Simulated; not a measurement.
# Random rock-salt alloy of AgBr and NaBr: relax, then compare functionals

Question: how much do forces, bonds and gap change on relaxation, and how much more on changing the functional?

Method: Kohn-Sham DFT, PBE, PAW, plane waves; other functionals as single points.

## Step 1: The structure

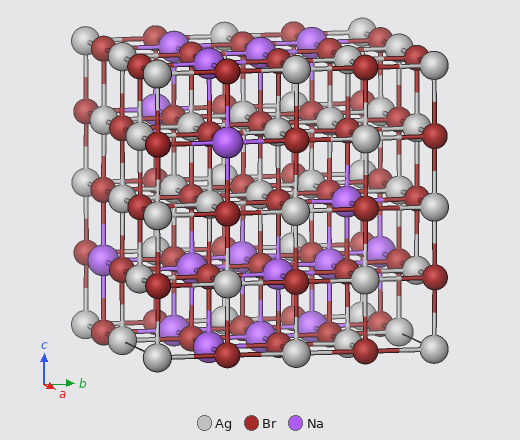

The cell as given, slightly off an axis (silver light grey, bromine red, sodium purple). Some periodic images of atoms are drawn too.

The cell holds 64 atoms: 21 Ag, 32 Br and 11 Na. Cell: a = 11.688 Å, b = 11.688 Å, c = 11.688 Å, α = 90.0°, β = 90.0°, γ = 90.0°. Rock-salt AgBr, 2 x 2 x 2 conventional cells, 11 of 32 Ag sites given to Na at random (x = 0.344), lattice by Vegard's rule (a = 5.844 A); not relaxed, displaced by a Gaussian of 0.02 A.

## Step 2: Running it

The script builds the cell with ASE, from fixed seeds where it draws at random, so the run can be repeated from this text alone. Only Γ is sampled; the cell is 11.6 Å or more across in its periodic directions. A smearing of 0.05 eV is typed, for levels that come near the Fermi level; it changes nothing where a wide gap is open. No cutoff is typed, so the potentials' recommended one is used (420 eV, 500 eV under r2SCAN). Relaxations have a force tolerance of 0.05 eV/Å and at most 150 steps, at fixed cell. Other functionals then run as single points, where residual forces and pressure hint at how far their own minimum lies, scaled by the stiffness.

Contents of workflow.py:

```python
import time
import warnings
import numpy as np
from ase.build import bulk
from ase.neighborlist import neighbor_list
import dft as az

warnings.simplefilter("ignore", az.DeckWarning)
u = bulk('AgBr', 'rocksalt', a=5.8438, cubic=True)
atoms = u.repeat([2, 2, 2])
rng = np.random.default_rng(50252)
sites = rng.permutation([a.index for a in atoms if a.symbol == 'Ag'])
new = ['Na'] * 11
for k, e in zip(sites, new): atoms[k].symbol = e
atoms.rattle(0.02, seed=50252)
atoms.wrap()
bond_cut = {('Br', 'Ag'): 3.38, ('Br', 'Na'): 3.38}  # longest bond (A)
print(f"{len(atoms)} atoms ({atoms.get_chemical_formula()}), volume {atoms.get_volume():.1f} A^3")

def setup(atoms):
    return (
        az.Crystal.from_ase(atoms)
        .calculation()
        .functional("pbe")
        .kpoints(1, 1, 1)
        .occupations("gaussian", width=0.05)
    )

def relaxed(atoms):
    steps = []
    calc = setup(atoms).relax(force_tolerance=0.05, max_steps=150).forces()
    keep = lambda event: steps.append(event["data"]) if event["event"] == "relax_step" and event["data"].get("accepted", True) else None
    try:
        az.Session.from_yaml(calc.to_yaml()).plan(threads=4).execute(on_event=keep)
    except az.NonConvergedError as error:
        print("relaxation stopped at the step limit:", str(error).split(". ")[0])
    final = atoms.copy()
    if steps[-1].get("cell"):
        final.set_cell(steps[-1]["cell"]["cell_ang"])
    final.positions = steps[-1]["positions_ang"]
    print(f"{len(steps)} steps, energy change {steps[-1]['lagrangian_ev'] - steps[0]['lagrangian_ev']:+.3f} eV, largest force component {steps[-1]['allowed_force_max_ev_ang']:.3f} eV/A", flush=True)
    return final

def gap_of(report):
    e = np.concatenate(report["eigenvalues_ev"]); f = np.concatenate(report["occupations"])
    f = f / f.max()  # a half-filled level counts on both sides, so the gap is then zero
    return e[f > 0.3].max(), e[f < 0.7].min()

free = atoms.copy()
free.set_constraint()
before = setup(free).forces().band_table().stress().run(threads=4).report
start = time.time()
final = relaxed(atoms)
final.set_constraint()
print(f"relaxation took {time.time() - start:.0f} s; cell now", final.cell.cellpar().round(3))
after = setup(final).forces().band_table().stress().run(threads=4).report
print("              F (eV/atom)  largest force  gap (eV)  P (GPa)")
for name, r in (("as built", before), ("relaxed", after)):
    homo, lumo = gap_of(r)
    print(f"{name:12s} {r['free_energy_ev'] / len(atoms):12.5f} {np.linalg.norm(r['forces_ev_ang'], axis=1).max():14.3f} {max(lumo - homo, 0):9.3f} {np.trace(r['stress_gpa']) / 3:8.2f}")

def bonds(a):
    i, j, d = neighbor_list("ijd", a, bond_cut)
    pair = np.array(["-".join(sorted(p)) for p in zip(np.array(a.symbols)[i], np.array(a.symbols)[j])])
    return {str(p): (int((pair == p).sum() // 2), round(float(d[pair == p].mean()), 3), round(float(d[pair == p].std()), 3)) for p in sorted(set(pair))}

print("bonds as built (count, mean, spread):", bonds(atoms))
print("bonds relaxed:                       ", bonds(final))
print("other functionals on the relaxed geometry")
print("    functional  rms force (eV/A)  gap (eV)  P (GPa)  time (s)")
for xc, vdw in [("revpbe", "d3bj"), ("pbesol", None), ("r2scan", "d4")]:
    start = time.time()
    try:
        r = setup(final).functional(xc, dispersion=vdw or 'none').forces().band_table().stress().run(threads=4).report
    except az.DftError as error:
        print(xc, 'failed:', str(error)[:110])
        continue
    homo, lumo = gap_of(r)
    print(f"{xc + ('+' + vdw if vdw else ''):>14s} {np.sqrt(np.mean(np.square(r['forces_ev_ang']))):17.3f} {max(lumo - homo, 0):9.3f} {np.trace(r['stress_gpa']) / 3:8.2f} {time.time() - start:9.1f}", flush=True)
```

Command:

```
python workflow.py
```

Output:

```text
64 atoms (Ag21Br32Na11), volume 1596.5 A^3
3 steps, energy change -0.183 eV, largest force component 0.009 eV/A
relaxation took 38 s; cell now [11.688 11.688 11.688 90.    90.    90.   ]
              F (eV/atom)  largest force  gap (eV)  P (GPa)
as built      -4138.45907          0.281     1.211     1.06
relaxed       -4138.46193          0.009     1.222     1.14
bonds as built (count, mean, spread): {'Ag-Br': (126, 2.922, 0.027), 'Br-Na': (66, 2.923, 0.026)}
bonds relaxed:                        {'Ag-Br': (126, 2.909, 0.019), 'Br-Na': (66, 2.947, 0.023)}
other functionals on the relaxed geometry
    functional  rms force (eV/A)  gap (eV)  P (GPa)  time (s)
   revpbe+d3bj             0.014     1.359    -1.12      18.8
        pbesol             0.062     1.066    -1.65      17.4
     r2scan+d4             0.009     1.833    -0.59      47.2
```

Elapsed: 2.6 min, on 4 threads of Arm Neoverse V2, shared host; peak memory 4.7 GiB.

## Step 3: Looking at the results

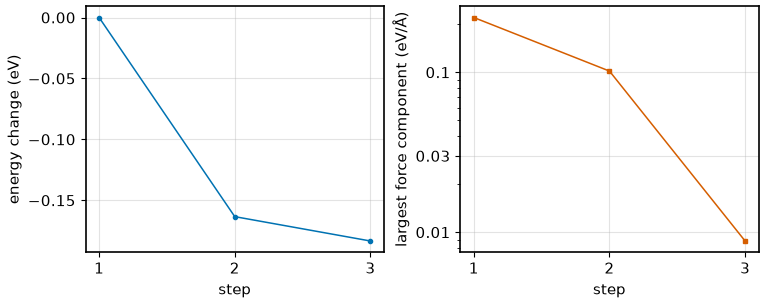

Energy and largest force along the relaxation.

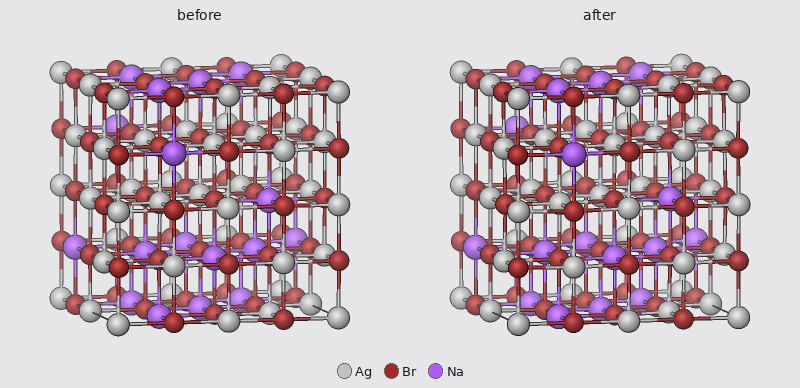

Before and after, at one scale.

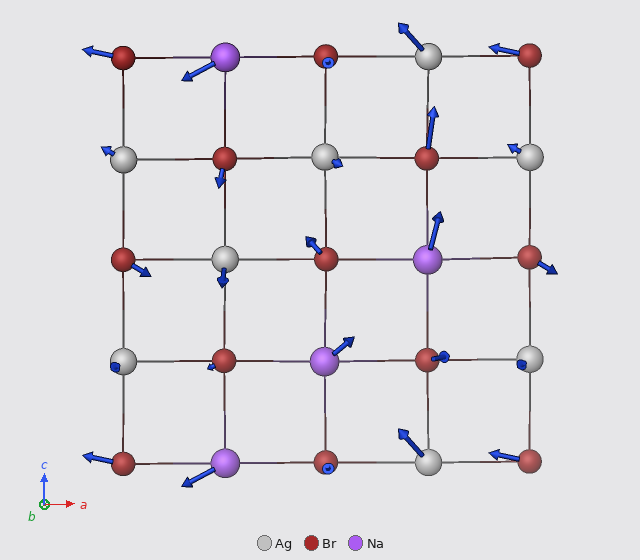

Displacements in the relaxation, exaggerated; the longest in the cell stands for 0.10 Å. Drawn is a slice 4 Å thick, seen along the normal of the ac plane.

The atoms that moved most (Å):

| atom | dx | dy | dz | length |
| --- | --- | --- | --- | --- |
| Br60 | 0.013 | -0.020 | 0.101 | 0.104 |
| Na63 | 0.027 | 0.053 | 0.084 | 0.103 |
| Ag55 | -0.059 | -0.046 | 0.067 | 0.101 |
| Na23 | -0.077 | 0.014 | -0.042 | 0.089 |
| Br34 | 0.000 | -0.071 | 0.047 | 0.085 |
| Br26 | 0.001 | -0.025 | 0.080 | 0.084 |
| Br36 | 0.060 | -0.022 | 0.049 | 0.081 |
| Br6 | -0.073 | -0.012 | -0.022 | 0.077 |

These labels count atoms from 1, where the script counts from 0.

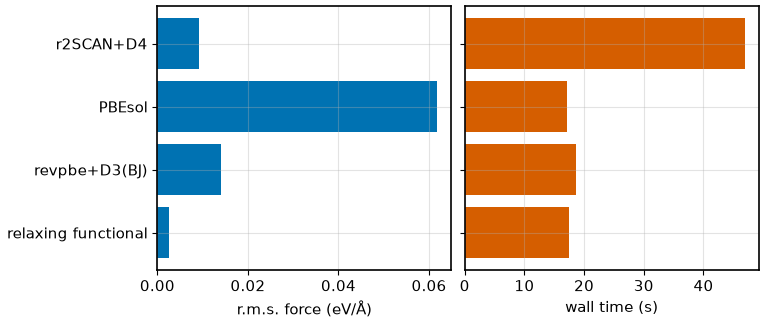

Residual force and time of each functional on the relaxed geometry.

## Step 4: Outcome

```yaml
energy_gained_by_relaxing: 2.86 meV/atom
largest_force: 0.28 → 0.0092 eV/Å
gap_on_the_mesh: 1.21 → 1.22 eV
pressure: 1.06 → 1.14 GPa
residual_force_on_the_relaxed_geometry: 0.0093 eV/Å (r2SCAN+D4) to 0.062 eV/Å (PBEsol)
gap_under_the_other_functionals: 1.07 eV (PBEsol) to 1.83 eV (r2SCAN+D4)
pressure_under_the_other_functionals: -1.6 GPa (PBEsol) to -0.6 GPa (r2SCAN+D4), against 1.1 GPa for the relaxing one
```

In words: Relaxing lowers the energy by 2.87 meV/atom over 3 accepted steps, the start counted, which includes undoing the random displacements of the start. Mean bond lengths within the typed cutoffs (spread in brackets): Ag-Br 2.922 (0.027) → 2.909 (0.019) Å; Br-Na 2.923 (0.026) → 2.947 (0.023) Å. Relaxing leaves the gap within 0.03 eV of its first value. On that geometry PBEsol leaves the largest residual forces, 0.062 eV/Å r.m.s. against 0.0026 for the functional that relaxed it. The other functionals move the gap by up to 0.61 eV, against 0.011 eV for the relaxation. Part of the relaxation's effect on the gap and on the spread of bonds only undoes the random displacements. Unless the band edges fold onto the sampled k-points, the gap at this level is narrower than the printed one, by up to an eV in wide bands, and a small gap may close. Local and semilocal functionals put gaps too low. The library's default PAW files were made with PBE and serve all functionals here, which enters the differences, as does r2SCAN's higher cutoff. Spin–orbit coupling is left out, and it can shift gaps where Br states form a band edge.

[Logs are printed without paths, hosts, clocks, repeated set-up lines and the standing remarks that a program may print on its own settings, such as how far it seeks lower states.]

[Hosts, paths, dates, database ids (printed as entryN), source tags and the programs' standing remarks are cut or masked in the printed files.]

[Scripts of this kind were picked in part by their result: those with far moves, changed bonds, near-zero gaps or large misses at database cells are mostly left out.]
